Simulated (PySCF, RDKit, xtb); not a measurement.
# AlBHS: from the formula to a structure, part 3 of 3

Given the formula AlBHS (odd number of electrons) and nothing else, which arrangement of the atoms is the most stable in the gas at 600 K, and what are its properties?

xtb, the unnamed code and PySCF; isolated molecules. The steps go on from the part before.

### Step 11. c550 at CCSD(T)/def2-SVP

File run.py:

```python
# [BH][S][Al]
from pyscf import gto, scf, cc

system = gto.Mole()
system.atom = [
    ('Al', (-0.484442, 0.084559, -1.626991)),
    ('B', (1.485865, -0.241168, 0.108205)),
    ('S', (0.833253, 1.341104, -0.108593)),
    ('H', (1.252697, -1.329597, -0.371017)),
]
system.charge = 0
system.basis = 'def2-svp'
system.verbose = 3
system.max_memory = 3720
system.spin = 1
system.build()

mf = scf.UHF(system)
mf.conv_tol = 1e-09
mf.max_cycle = 100
mf.kernel()
if not mf.converged:
    mf = mf.newton().run(mf.mo_coeff, mf.mo_occ)
for _ in range(3):
    mo, _, stable, _ = mf.stability(return_status=True)
    if stable:
        break
    mf.kernel(mf.make_rdm1(mo, mf.mo_occ))

mycc = cc.CCSD(mf, frozen=11)
mycc.kernel()
e_t = mycc.ccsd_t()
etot = mycc.e_tot + e_t
print('Final energy', etot)
```

Started as:

```bash
$ OMP_NUM_THREADS=2 python run.py
```

The log of the run:

```text
WARN: HOMO -0.072400768752753 >= LUMO -0.072400768752753

converged SCF energy = -664.472454761225  <S^2> = 0.7672197  2S+1 = 2.0171462
<class 'pyscf.scf.uhf.UHF'> wavefunction is stable in the internal stability analysis
E(UCCSD) = -664.748524156358  E_corr = -0.276069395133313
UCCSD(T) correction = -0.0116282125840882
Final energy -664.7601523689422
```

It took 7.2 s on 2 threads of Intel Xeon at 2.70GHz, shared host; peak memory 0.28 GiB.

### Step 12. Putting it together

Energies in kcal/mol from c309; G adds the thermal terms to the CCSD(T)/def2-SVP energy. The columns left of the relaxed level are at the tight-binding geometries.

| label | SMILES | spin | GFN2-xTB | HF/STO-3G | r2SCAN-D4/def2-SVP | B3LYP-D4/def2-SVP | HF/def2-SVP | MP2/def2-SVP | CCSD(T)/def2-SVP | G | share at equilibrium | T1 |
| --- | --- | --- | --- | --- | --- | --- | --- | --- | --- | --- | --- | --- |
| c309 | [BH]1[Al][S]1 | doublet | 0.0 | 0.0 | 0.0 | 0.0 | 0.0 | 0.0 | 0.0 | 0.0 | 100.0 % | 0.032 |
| c550 | [BH][S][Al] | doublet | 20.9 | -0.6 | 13.7 | 9.7 | 8.6 | 11.1 | 11.5 | 10.0 | < 0.1 % | 0.026 |
| c619a | [B]1[AlH][S]1 | doublet | 6.6 | 39.4 | 29.9 | 31.8 | 30.6 | 29.8 | 31.6 | 29.0 | < 0.1 % | 0.026 |

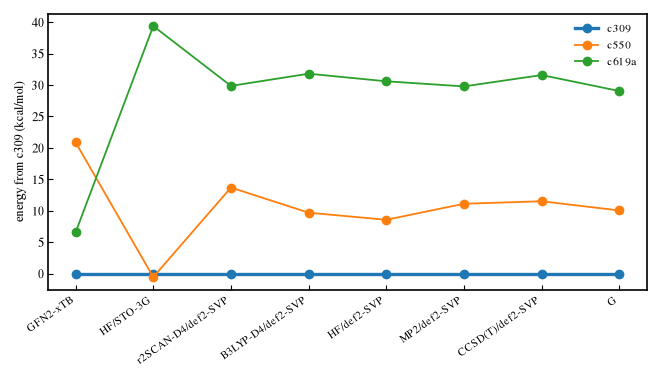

The finalists at each level, measured from c309.

Lowest found: c309, `[BH]1[Al][S]1`, a doublet. Bond lengths: Al1–S3 2.451 Å, B2–S3 1.713 Å, B2–H4 1.198 Å. Angles: Al1–S3–B2 62.8°, S3–B2–H4 143.0°.

```xyz
4

Al   -0.1816   -0.0077    1.9541
B     0.0163    0.1310   -0.2931
S    -1.6673    0.0219    0.0056
H     0.8285    0.2253   -1.1680
```

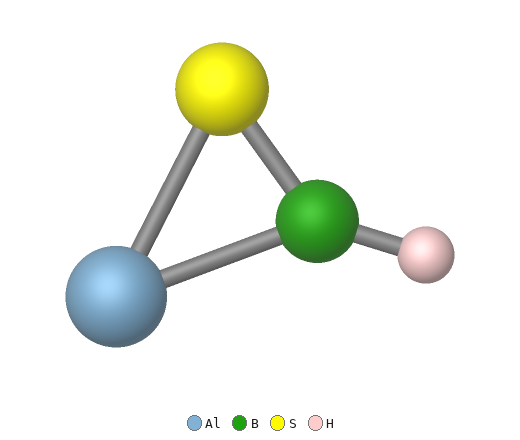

The lowest structure found, seen from a chosen angle (aluminium light blue, boron green, sulfur yellow, hydrogen pink).

### Step 13. Density, orbitals and dipole (PBE0/def2-TZVPD)

File input.py:

```python
# [BH]1[Al][S]1
from pyscf import gto, dft

molecule = gto.Mole()
molecule.atom = '''
Al    -0.181551    -0.007714     1.954119
B      0.016252     0.131041    -0.293118
S     -1.667340     0.021892     0.005624
H      0.828528     0.225296    -1.167994
'''
molecule.max_memory = 3720
molecule.basis = 'def2-tzvpd'
molecule.verbose = 3
molecule.spin = 1
molecule.charge = 0
molecule.build()

calc0 = dft.UKS(molecule, xc='pbe0')
calc0 = calc0.density_fit(auxbasis='def2-universal-jkfit')
calc0.grids.level = 3
calc0.conv_tol = 1e-09
calc0.max_cycle = 100
calc0.kernel()
if not calc0.converged:
    calc0 = calc0.newton().run(calc0.mo_coeff, calc0.mo_occ)
for _ in range(3):
    mo, _, stable, _ = calc0.stability(return_status=True)
    if stable:
        break
    calc0.kernel(calc0.make_rdm1(mo, calc0.mo_occ))

etot = calc0.e_tot
print(f'total energy: {etot:.8f} hartree')
grad = calc0.nuc_grad_method().kernel()
calc0.analyze()
```

Started as:

```bash
$ OMP_NUM_THREADS=2 python input.py
```

The log of the run:

```text
WARN: HOMO -0.175061691698922 >= LUMO -0.175061691698922

converged SCF energy = -665.796725277492  <S^2> = 0.76797963  2S+1 = 2.0178995
<class 'pyscf.df.df_jk.DFUKS'> wavefunction is stable in the internal stability analysis
total energy: -665.79672528 hartree
--------------- DFUKS gradients ---------------
         x                y                z
0 Al     0.0028753419    -0.0001287683     0.0049982036
1 B     0.0014610491    -0.0000546183     0.0023854955
2 S    -0.0077595118    -0.0002428552    -0.0032519594
3 H     0.0034307956     0.0004206525    -0.0041308177
----------------------------------------------
**** MO energy ****
                             alpha | beta                alpha | beta
MO #1   energy= -89.0251014885088  | -89.0247073160903  occ= 1 | 1
MO #2   energy= -56.1724521240801  | -56.1712127663984  occ= 1 | 1
MO #3   energy= -8.00542738893463  | -8.00505973572196  occ= 1 | 1
MO #4   energy= -6.83631177150689  | -6.82976792215637  occ= 1 | 1
MO #5   energy= -5.93935536795609  | -5.93886870594331  occ= 1 | 1
MO #6   energy= -5.93857550943757  | -5.93780970233542  occ= 1 | 1
MO #7   energy= -5.93660284583802  | -5.93602319682693  occ= 1 | 1
MO #8   energy= -4.19803787216744  | -4.19642384461687  occ= 1 | 1
MO #9   energy= -2.72820907368756  | -2.72736970395876  occ= 1 | 1
MO #10  energy= -2.72719416023862  | -2.7248726674314   occ= 1 | 1
MO #11  energy= -2.7252142379734   | -2.72187807934397  occ= 1 | 1
MO #12  energy= -0.75708002511843  | -0.751310747660781 occ= 1 | 1
MO #13  energy= -0.494771724742996 | -0.474076520285134 occ= 1 | 1
MO #14  energy= -0.421685724965087 | -0.402557143163257 occ= 1 | 1
MO #15  energy= -0.3706155947282   | -0.357758846808952 occ= 1 | 1
MO #16  energy= -0.318860544684263 | -0.317546369135982 occ= 1 | 1
MO #17  energy= -0.250697340723402 | -0.239838263632262 occ= 1 | 1
MO #18  energy= -0.222602896600915 | -0.110593596311936 occ= 1 | 0
MO #19  energy= -0.0797432155023436 | -0.0722732683779839 occ= 0 | 0
MO #20  energy= -0.0436074847912913 | -0.0334376617784677 occ= 0 | 0
MO #21  energy= -0.0217963477393681 | -0.00963737494447869 occ= 0 | 0
MO #22  energy= 0.0108067221074192 | 0.0168599105508638 occ= 0 | 0
MO #23  energy= 0.0160494842189175 | 0.023312828264795  occ= 0 | 0
MO #24  energy= 0.039087905539683  | 0.043825291649432  occ= 0 | 0
MO #25  energy= 0.0433673531967061 | 0.0444739580557676 occ= 0 | 0
MO #26  energy= 0.044789590673034  | 0.0513465479244921 occ= 0 | 0
MO #27  energy= 0.0557173094936416 | 0.0592605004677259 occ= 0 | 0
[... 95 lines of this table left out ...]
MO #123 energy= 2.7442223182627    | 2.75114983812802   occ= 0 | 0
MO #124 energy= 3.05588658072362   | 3.06361926356115   occ= 0 | 0
MO #125 energy= 3.18588192362498   | 3.1929434241621    occ= 0 | 0
MO #126 energy= 3.49810373103321   | 3.50947400627925   occ= 0 | 0
MO #127 energy= 7.12417309030785   | 7.12765413752063   occ= 0 | 0
MO #128 energy= 9.03578334842931   | 9.03525788653703   occ= 0 | 0
MO #129 energy= 9.18155251317412   | 9.18299698567104   occ= 0 | 0
MO #130 energy= 9.23933081782776   | 9.23980594609269   occ= 0 | 0
MO #131 energy= 9.37557410239036   | 9.37856885831887   occ= 0 | 0
MO #132 energy= 9.47101094773915   | 9.47317053312007   occ= 0 | 0
MO #133 energy= 9.6173638489318    | 9.62020740796657   occ= 0 | 0
MO #134 energy= 14.3655978226005   | 14.3737580748333   occ= 0 | 0
MO #135 energy= 19.4702374298293   | 19.4711388103627   occ= 0 | 0

To work with the spin densities directly, `use mulliken_meta_spin()` only printing them here.

 ** Mulliken spin pop alpha/beta on meta-lowdin orthogonal AOs **
 ** Mulliken Spin Density (per atom)  **
spin density of  0 Al =      0.42008
spin density of  1 B =      0.49979
spin density of  2 S =      0.06999
spin density of  3 H =      0.01015
 ** Mulliken pop alpha/beta on meta-lowdin orthogonal AOs **
 ** Mulliken atomic charges   ( Nelec_alpha | Nelec_beta ) **
charge of  0Al =      0.21502  (     6.60253      6.18245 )
charge of  1B =     -0.20427  (     2.85203      2.35224 )
charge of  2S =     -0.06271  (     8.06635      7.99636 )
charge of  3H =      0.05196  (     0.47910      0.46895 )
Dipole moment(X, Y, Z, Debye):  0.65617,  0.00695,  0.50883
```

Wall time 56 s (2 threads of Intel Xeon at 2.70GHz, shared host); peak memory 1.1 GiB.

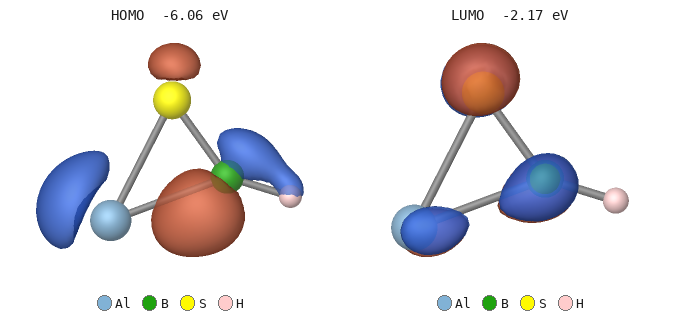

Frontier orbitals of this run (spin up), surfaces at ±0.2 Å^-3/2.

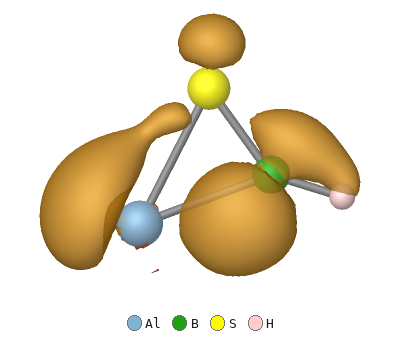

Spin density, surfaces at ±0.03 e/Å³.

### Step 14. Electronic excitations (TD-CAM-B3LYP/def2-SVPD)

File run.py:

```python
from pyscf import gto, dft, tdscf

mol = gto.M(
    atom=[
    ('Al', (-0.181551, -0.007714, 1.954119)),
    ('B', (0.016252, 0.131041, -0.293118)),
    ('S', (-1.667340, 0.021892, 0.005624)),
    ('H', (0.828528, 0.225296, -1.167994)),
],
    spin=1,
    max_memory=3720,
    charge=0,
    verbose=3,
    basis='def2-svpd',
)

mf = dft.UKS(mol)
mf.xc = 'cam-b3lyp'
mf = mf.density_fit(auxbasis='def2-universal-jkfit')
mf.max_cycle = 100
mf.grids.level = 2
mf.kernel()
if not mf.converged:
    mf = mf.newton().run(mf.mo_coeff, mf.mo_occ)

e_tot = mf.e_tot
print('Final energy', e_tot)

td = mf.TDA()
td.nstates = 5
td.kernel()
td.analyze()
roots = td.e * 27.211386
osc = td.oscillator_strength()
print('state   eV      nm      f')
for i, (w, f) in enumerate(zip(roots, osc), 1):
    print('%3d %9.4f %8.1f %9.5f' % (i, w, 1239.842 / w, f))
```

Started as:

```bash
$ OMP_NUM_THREADS=2 python run.py
```

The log of the run:

```text
WARN: HOMO -0.154042120696156 >= LUMO -0.154042120696156

converged SCF energy = -665.829665004813  <S^2> = 0.7665108  2S+1 = 2.0164432
Final energy -665.8296650048128
Excitation energies (eV)
[1.97217283 2.22554433 2.58835881 3.44338077 3.68139373]

** Excitation energies and oscillator strengths **
state   eV      nm      f
  1    1.9722    628.7   0.02751
  2    2.2255    557.1   0.00053
  3    2.5884    479.0   0.00001
  4    3.4434    360.1   0.00696
  5    3.6814    336.8   0.03017
```

Run time: 33 s. Hardware: 2 threads of Intel Xeon at 2.70GHz, shared host; peak memory 0.34 GiB.

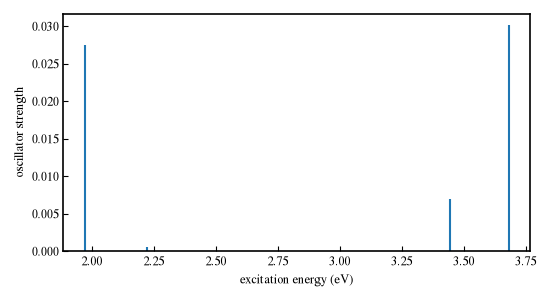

Vertical excitations as sticks.

The roots found:

| excited state | energy (eV) | strength |
| --- | --- | --- |
| 1 | 1.972 | 0.0275 |
| 2 | 2.226 | 0.0005 |
| 3 | 2.588 | 0.0000 |
| 4 | 3.443 | 0.0070 |
| 5 | 3.681 | 0.0302 |

### Step 15. The cation at the same geometry (PBE0/def2-TZVPD)

File run.py:

```python
from pyscf import gto, dft

mol = gto.M(
    atom='Al -0.181551 -0.007714 1.954119; B 0.016252 0.131041 -0.293118; S -1.667340 0.021892 0.005624; H 0.828528 0.225296 -1.167994',
    verbose=3,
    max_memory=3720,
    charge=1,
    basis='def2-tzvpd',
)

mf = dft.RKS(mol)
mf.xc = 'pbe0'
mf = mf.density_fit(auxbasis='def2-universal-jkfit')
mf.grids.level = 3
mf.conv_tol = 1e-09
mf.max_cycle = 100
mf.kernel()
if not mf.converged:
    mf = mf.newton().run(mf.mo_coeff, mf.mo_occ)

etot = mf.e_tot
print('E = %.10f Eh' % etot)
```

Started as:

```bash
$ OMP_NUM_THREADS=2 python run.py
```

The log of the run:

```text
converged SCF energy = -665.500312229283
E = -665.5003122293 Eh
```

It took 4.5 s on 2 threads of Intel Xeon at 2.70GHz, shared host; peak memory 0.48 GiB.

### Step 16. The anion at the same geometry (PBE0/def2-TZVPD)

File geometry.xyz:

```xyz
4

Al    -0.181551    -0.007714     1.954119
B      0.016252     0.131041    -0.293118
S     -1.667340     0.021892     0.005624
H      0.828528     0.225296    -1.167994
```

File input.py:

```python
from pyscf import gto, dft

mol = gto.M(
    atom='geometry.xyz',
    basis='def2-tzvpd',
    max_memory=3720,
    verbose=3,
    spin=0,
    charge=-1,
)

mf = dft.RKS(mol, xc='pbe0')
mf = mf.density_fit(auxbasis='def2-universal-jkfit')
mf.conv_tol = 1e-09
mf.grids.level = 3
mf.max_cycle = 100
mf.kernel()
if not mf.converged:
    mf = mf.newton().run(mf.mo_coeff, mf.mo_occ)

e_tot = mf.e_tot
print('E = %.10f Eh' % e_tot)
```

Started as:

```bash
$ OMP_NUM_THREADS=2 python input.py
```

The log of the run:

```text
converged SCF energy = -665.84633545622
E = -665.8463354562 Eh
```

Wall time 4.8 s (2 threads of Intel Xeon at 2.70GHz, shared host); peak memory 0.48 GiB.

### Step 17. The quartet at the same geometry (PBE0/def2-TZVPD)

File input.xyz:

```xyz
4
AlBHS
Al    -0.181551    -0.007714     1.954119
B      0.016252     0.131041    -0.293118
S     -1.667340     0.021892     0.005624
H      0.828528     0.225296    -1.167994
```

File calc.py:

```python
from pyscf import gto, dft

system = gto.Mole()
system.atom = 'input.xyz'
system.verbose = 3
system.charge = 0
system.max_memory = 3720
system.spin = 3
system.basis = 'def2-tzvpd'
system.build()

ks = dft.UKS(system)
ks.xc = 'pbe0'
ks = ks.density_fit(auxbasis='def2-universal-jkfit')
ks.max_cycle = 100
ks.conv_tol = 1e-09
ks.grids.level = 3
ks.kernel()
if not ks.converged:
    ks = ks.newton().run(ks.mo_coeff, ks.mo_occ)
for _ in range(3):
    mo, _, stable, _ = ks.stability(return_status=True)
    if stable:
        break
    ks.kernel(ks.make_rdm1(mo, ks.mo_occ))

energy = ks.e_tot
print(f'total energy: {energy:.8f} hartree')
```

Started as:

```bash
$ OMP_NUM_THREADS=2 python calc.py
```

The log of the run:

```text
WARN: HOMO -0.111587385069711 >= LUMO -0.244104726280938

WARN: HOMO -0.152673870483849 >= LUMO -0.191350843324599

WARN: HOMO -0.144984439423094 >= LUMO -0.180855384541207

WARN: HOMO -0.154146731982326 >= LUMO -0.169923486089051

WARN: HOMO -0.155884736309375 >= LUMO -0.166364917945309

WARN: HOMO -0.157285526963832 >= LUMO -0.164048247414669

WARN: HOMO -0.157747362361018 >= LUMO -0.161742030331784

WARN: HOMO -0.157776106935202 >= LUMO -0.161057063845227

WARN: HOMO -0.15793299968038 >= LUMO -0.161062158602675

WARN: HOMO -0.15788149960725 >= LUMO -0.160905595320649

WARN: HOMO -0.157884594534028 >= LUMO -0.160943538147894

WARN: HOMO -0.157891487376141 >= LUMO -0.160940201301077

WARN: HOMO -0.157890533402085 >= LUMO -0.160939173827654

WARN: HOMO -0.157890936889693 >= LUMO -0.160938700952702

converged SCF energy = -665.713445877349  <S^2> = 3.7562378  2S+1 = 4.0031177
<class 'pyscf.df.df_jk.DFUKS'> wavefunction is stable in the internal stability analysis
total energy: -665.71344588 hartree
```

It took 66 s on 2 threads of Intel Xeon at 2.70GHz, shared host; peak memory 0.54 GiB.

### Step 18. Stability of the SCF solution (PBE0/def2-SVP)

File calc.py:

```python
from pyscf import gto, dft

mol = gto.M(
    atom=[
    ('Al', (-0.181551, -0.007714, 1.954119)),
    ('B', (0.016252, 0.131041, -0.293118)),
    ('S', (-1.667340, 0.021892, 0.005624)),
    ('H', (0.828528, 0.225296, -1.167994)),
],
    max_memory=3720,
    spin=1,
    verbose=3,
    basis='def2-svp',
)

mf = dft.UKS(mol, xc='pbe0')
mf = mf.density_fit(auxbasis='def2-universal-jkfit')
mf.grids.level = 3
mf.max_cycle = 100
mf.kernel()
if not mf.converged:
    mf = mf.newton().run(mf.mo_coeff, mf.mo_occ)

energy = mf.e_tot
print(f'total energy: {energy:.8f} hartree')
mo_i, mo_e, stable_i, stable_e = mf.stability(internal=True, external=True, return_status=True)
print('stable: internal', stable_i, 'external', stable_e)
```

Started as:

```bash
$ OMP_NUM_THREADS=2 python calc.py
```

The log of the run:

```text
WARN: HOMO -0.17439743276241 >= LUMO -0.17439743276241

converged SCF energy = -665.548360678356  <S^2> = 0.76640693  2S+1 = 2.0163402
total energy: -665.54836068 hartree
<class 'pyscf.df.df_jk.DFUKS'> wavefunction is stable in the internal stability analysis
<class 'pyscf.df.df_jk.DFUKS'> wavefunction is stable in the real -> complex stability analysis
<class 'pyscf.df.df_jk.DFUKS'> wavefunction has an UHF/UKS -> GHF/GKS instability
stable: internal True external False
```

Run time: 22 s. Hardware: 2 threads of Intel Xeon at 2.70GHz, shared host; peak memory 0.37 GiB.

The stability test raises a flag; for an open shell a flag towards a general spinor solution can be the free rotation of the spin.

### Step 19. What came out

This closing draws on all 3 parts.

```
                                    quantity                                                                                      value
                      lowest structure found                                                                     [BH]1[Al][S]1, doublet
                               next finalist                                            [BH][S][Al], doublet, 10.0 kcal/mol higher in G
   share at equilibrium, among the finalists                                                                                    100.0 %
                                      funnel  40 starts, 10 minima at GFN2-xTB from these starts, 6 screening runs, 3 relaxed, 3 ranked
  lowest excitation (TD-CAM-B3LYP/def2-SVPD)                                                                        1.97 eV (f = 0.028)
strongest of the states computed, same level                                                                        3.68 eV (f = 0.030)
```

In words: `[BH]1[Al][S]1` comes out lowest. Among the finalists first place is clear (10.0 kcal/mol); structures outside the list aren't covered. GFN2-xTB, r2SCAN-D4/def2-SVP, B3LYP-D4/def2-SVP, HF/def2-SVP and MP2/def2-SVP already put its bonding pattern lowest among the structures in one piece; HF/STO-3G favours the doublet [BH][S][Al]. The stability test raises a flag; for an open shell a flag towards a general spinor solution can be the free rotation of the spin. Lowest found is not proven lowest: the search is finite, and each finalist counts with one conformer.
